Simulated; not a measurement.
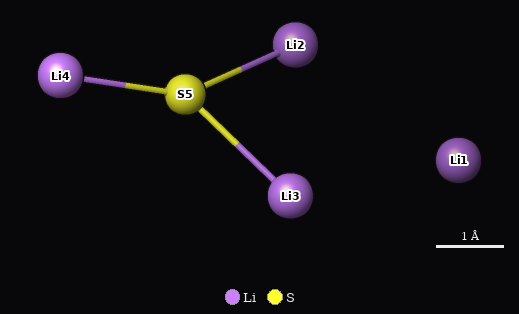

**Figure 1.** The input geometry of run A (ball-and-stick view, seen at a tilt; atoms are numbered from 1 in the order of the input). Sticks mark near contacts.

# Li4S: one change and its effect

System: Li4S, multiplicity 3.
Method of run A: UKS B3LYP-D4/def2-TZVP.

The geometry: B3LYP-D4/def2-TZVP start. Text and figures count atoms from 1; the logs count them from 0 in places.

## The input, run A
```yaml
crystal:
  periodic: [false, false, false]
  atoms:
    - {symbol: Li, position_ang: [-2.843430, -0.528624, -1.644854]}
    - {symbol: Li, position_ang: [-0.370303, -1.412081, -0.109685]}
    - {symbol: Li, position_ang: [-0.610144, 1.160034, -0.460917]}
    - {symbol: Li, position_ang: [2.784613, 0.646412, 1.620377]}
    - {symbol: S, position_ang: [1.039264, 0.134258, 0.595070]}
basis:
  gaussian: {orbitals: def2-TZVP}
magnetization: {spin_polarized: true, initial_magnetization: 2}
hamiltonian: {xc: {name: B3LYP}, dispersion: d4}
scf: {omitted_lower_state_checks: [starts]}
output: {orbitals: {seedname: orbitals}}
relax: {f_tol: 0.02, max_steps: 100}
```

Launched with:
```bash
dft run in.yaml --threads 4 --pin off --events-out ev --progress --plain --max-ram 3916MiB
```

Hardware: 4 threads of Arm Neoverse V2, 23 GiB of memory available, shared host.

## Output, shortened to warnings, some set-up lines, iterations and results (run A)
```
[...]
mean field evaluation 1: about -11650.6183 eV, gradient 2.6e1 eV
mean field evaluation 2: about -11504.7818 eV, gradient 8.3e1 eV
mean field evaluation 4: about -11654.9519 eV, gradient 1.3e1 eV
mean field evaluation 8: about -11656.9850 eV, gradient 8.4e-2 eV
mean field evaluation 16: about -11657.0027 eV, gradient 1.3e-3 eV
[... 23 lines ...]
relax step  19: F+E_penalty+E_count = -11658.04237415 eV  Δ(F+E_penalty+E_count) = -4.789e-2 eV  max|allowed force component| = 1.682e-1 eV/Å  Δτ_max = 0.2000 Å  (29 SCF …
relax step  20: F+E_penalty+E_count = -11658.08306421 eV  Δ(F+E_penalty+E_count) = -4.069e-2 eV  max|allowed force component| = 5.765e-2 eV/Å  Δτ_max = 0.1928 Å  (30 SCF …
mean field evaluation 192: about -11657.9523 eV, gradient 8.0e-5 eV
relax step  21: F+E_penalty+E_count = -11658.10267102 eV  Δ(F+E_penalty+E_count) = -1.961e-2 eV  max|allowed force component| = 5.577e-2 eV/Å  Δτ_max = 0.1907 Å  (29 SCF …
relax step  22: F+E_penalty+E_count = -11658.10548566 eV  Δ(F+E_penalty+E_count) = -2.815e-3 eV  max|allowed force component| = 1.799e-2 eV/Å  Δτ_max = 0.0604 Å  (30 SCF …
these checks for a lower state are left out or cut short: starts
787 factors; their error is unknown
mean field -11657.95459075 eV, -428.4219291646 hartree, gradient 1.5e-5 eV, S^2 2.000337; 0 other end points of the search recorded, 0 dependent functions left out
the calculation of the forces begins
reference -11657.95481697 eV, -428.4219374779 hartree; 15, 13 occupied and 78, 80 virtual orbitals, 787 factors
Total energy: -11658.10571187 eV, -428.4274827634 hartree
Atom 0 at    -2.202632     0.283189    -0.206404 Å, force    -0.017988     0.002427     0.002375 eV/Å
Atom 1 at     1.169117    -1.885408    -0.250737 Å, force     0.009711    -0.013644    -0.007606 eV/Å
Atom 2 at    -0.211764     1.738227    -1.390472 Å, force     0.001222     0.011713    -0.013482 eV/Å
Atom 3 at     1.242189    -0.138783     1.849947 Å, force     0.005805     0.001369     0.017372 eV/Å
Atom 4 at     0.003089     0.002773    -0.002343 Å, force     0.001250    -0.001865     0.001341 eV/Å
Dipole moment:     0.000834    -0.000082     0.000122 e Å
Checks for a lower state left out: starts
```

The input of run B differs as follows (lines with − go, lines with + come):
```diff
-magnetization: {spin_polarized: true, initial_magnetization: 2}
+magnetization: {spin_polarized: true, initial_magnetization: 4}
```

What does this change do to the results?

With the same method and basis, run B lies 84.8 kcal/mol higher. The HOMO goes from −2.92 to −3.01 eV. The LUMO goes from −1.64 to −5.03 eV. Where the LUMO lies below the HOMO, the two belong to different spins, or the levels aren't filled from the bottom. The dipole moment goes from 0.00 to 2.24 D. On the same kind of shared host run B took about 0.61 times as long.

## Output, shortened to warnings, some set-up lines, iterations and results (run B)
```
[...]
mean field evaluation 1: about -11652.3993 eV, gradient 1.2e1 eV
mean field evaluation 2: about -11652.6689 eV, gradient 1.3e1 eV
mean field evaluation 4: about -11653.6010 eV, gradient 5.1e-1 eV
mean field evaluation 8: about -11653.6223 eV, gradient 1.3e-2 eV
mean field evaluation 16: about -11653.6223 eV, gradient 2.0e-4 eV
[... 11 lines ...]
relax step  10: F+E_penalty+E_count = -11654.41344513 eV  Δ(F+E_penalty+E_count) = +4.870e-3 eV  max|allowed force component| = 1.437e-1 eV/Å  Δτ_max = 0.1750 Å  (59 SCF …
mean field evaluation 96: about -11654.2929 eV, gradient 5.2e-2 eV
relax step  11: F+E_penalty+E_count = -11654.42697755 eV  Δ(F+E_penalty+E_count) = -8.662e-3 eV  max|allowed force component| = 3.497e-2 eV/Å  Δτ_max = 0.0852 Å  (43 SCF …
relax step  12: F+E_penalty+E_count = -11654.42347101 eV  Δ(F+E_penalty+E_count) = +3.507e-3 eV  max|allowed force component| = 4.142e-2 eV/Å  Δτ_max = 0.1000 Å  (43 SCF …
relax step  13: F+E_penalty+E_count = -11654.42784419 eV  Δ(F+E_penalty+E_count) = -8.666e-4 eV  max|allowed force component| = 1.047e-2 eV/Å  Δτ_max = 0.0443 Å  (42 SCF …
these checks for a lower state are left out or cut short: starts
787 factors; their error is unknown
mean field -11654.29383007 eV, -428.2873986909 hartree, gradient 1.3e-5 eV, S^2 6.003765; 0 other end points of the search recorded, 0 dependent functions left out
the calculation of the forces begins
reference -11654.29407700 eV, -428.2874077654 hartree; 16, 12 occupied and 77, 81 virtual orbitals, 787 factors
Total energy: -11654.42809112 eV, -428.2923326934 hartree
Atom 0 at    -2.475464    -0.156468    -1.464495 Å, force    -0.001290    -0.000820    -0.001122 eV/Å
Atom 1 at    -0.582035    -2.127183    -0.180559 Å, force     0.000696    -0.000432     0.002312 eV/Å
Atom 2 at    -0.217708     1.485785    -0.248276 Å, force     0.006131     0.002820     0.003753 eV/Å
Atom 3 at     2.313973     1.320399     1.272530 Å, force     0.000803     0.008903     0.001081 eV/Å
Atom 4 at     0.961233    -0.522534     0.620791 Å, force    -0.006341    -0.010469    -0.006023 eV/Å
Dipole moment:    -0.112089    -0.452509    -0.030193 e Å
Checks for a lower state left out: starts
```

## The two runs side by side

| quantity | run A | run B |
| --- | --- | --- |
| outcome | converged | converged |
| total energy (hartree) | −428.427483 | −428.292333 |
| HOMO (eV) | −2.92 | −3.01 |
| LUMO (eV) | −1.64 | −5.03 |
| dipole moment (D) | 0.00 | 2.24 |
| ⟨S²⟩ | 2.000 | 6.004 |
| largest force (eV/Å) | 0.018 | 0.014 |
| basis functions | 93 | 93 |
| wall time (shared host) | 31 s | 19 s |
